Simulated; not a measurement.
ClF₃Ge···NH₃

```tsv
atom	x (Å)	y (Å)	z (Å)
Ge	0.1706	0.0267	0.1005
Cl	0.5343	-0.1941	2.2513
F	1.7184	0.0734	-0.6683
F	-0.5802	1.5282	-0.3354
F	-0.6383	-1.3267	-0.6222
N	-2.7293	-0.0324	1.2136
H	-2.6480	-0.7556	0.4923
H	-2.5605	0.8884	0.7971
H	-2.0225	-0.2080	1.9565
```

Not at a stationary point (largest force 0.8 eV/Å).

Computed with RKS PBE/def2-SVP.

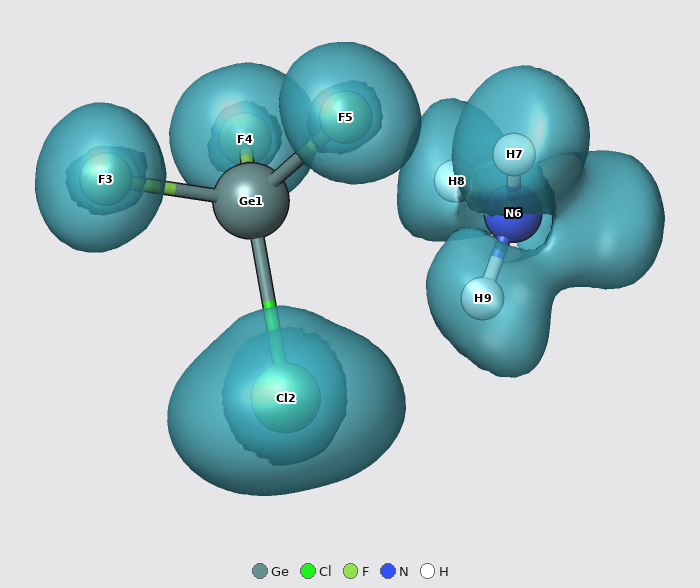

Figure 1. Isosurface of the electron localisation function at 0.75 (cyan), seen at an oblique angle. Only the valence region is drawn (cores and ρ < 0.01 e/Å³ removed).

### What do the ELF domains correspond to?

The surface consists of one region wrapped around Cl (its valence shell), three regions wrapped around F (the valence shell of each) and one joined region spread over several atoms (H, N), in which their bonds and any lone pairs are merged.


Ge1···N6 (3.11 Å): the ELF dips to about 0.10 between them. Ge–F (1.73 Å): the ELF peaks at about 0.80 in the valence shell of F, 0.5 Å from its nucleus, and is about 0.25 at the midpoint.

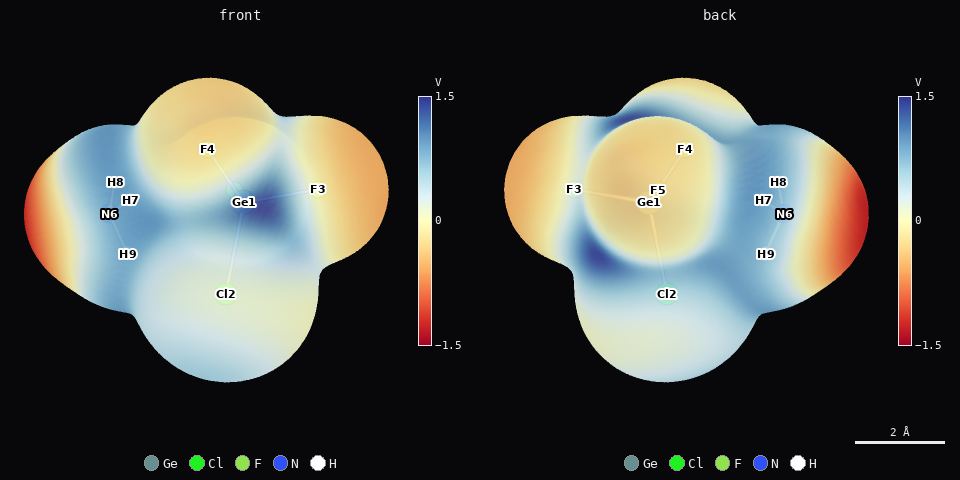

Figure 2. The electrostatic potential painted on the density surface at 0.001 e/bohr³, seen from the front and from behind; the colour scale runs from red (negative) to blue (positive).

### Where is the surface potential most negative and most positive?

The most negative region (about −1.3 V) lies over N6, the most positive (about +1.4 V) over Ge1. N6 is a likely acceptor of a hydrogen bond.

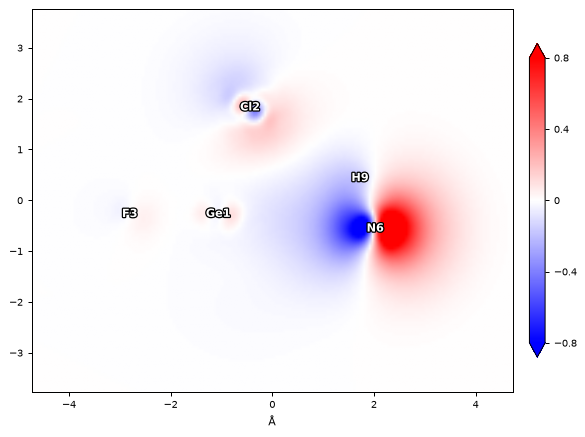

Figure 3. The HOMO on the plane of atoms Cl2, Ge1 and F3 (values in Å⁻³ᐟ²; the overall sign is arbitrary).

### Describe this orbital and give its energy.

By Hirshfeld shares it lies mainly on N6 (about 75 %); largely a lone pair of N6. Its energy is −6.25 eV.

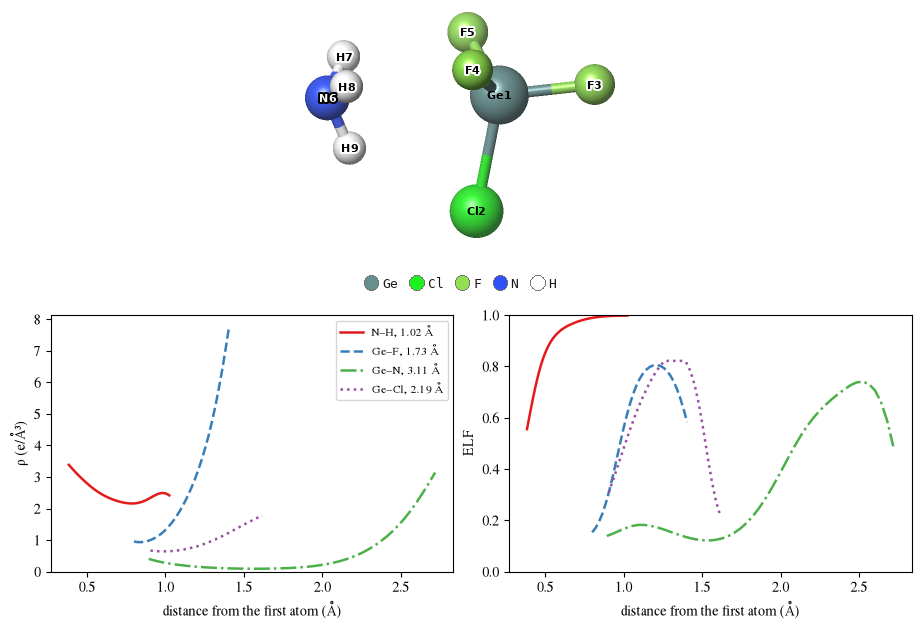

Figure 4. Electron density and ELF along straight lines between neighbouring atoms. The curves leave out the atomic cores. The structure is drawn too.

### Compare the contacts.

N–H (1.02 Å): the density is about 2.7 e/Å³ at the midpoint; the ELF climbs to about 1 towards the hydrogen, as it does in any bond to H: a covalent bond by its length.
Ge–F (1.73 Å): ρ is about 0.94 e/Å³ halfway; the ELF peaks at about 0.80 in the valence shell of F, 0.5 Å from its nucleus, and is about 0.25 at the midpoint.
Ge1···N6 (3.11 Å): the density falls to about 0.09 e/Å³ on the way; the ELF dips to about 0.10 between them.
Ge–Cl (2.19 Å): ρ is about 0.68 e/Å³ halfway; the ELF peaks at about 0.80 in the valence shell of Cl, 0.9 Å from its nucleus, and is about 0.65 at the midpoint.

Cost: the PBE/def2-SVP relaxation behind this (9 atoms in its input) took 15 s of wall time on 4 threads of Arm Neoverse V1, with a peak memory of 0.19 GiB. Launch command: `dft run input.yaml --threads 4 --pin off --max-ram 5120MiB --backend cpu --events-out ev --progress --plain --runs-dir out`. The host was shared with other jobs. The program was a development build.
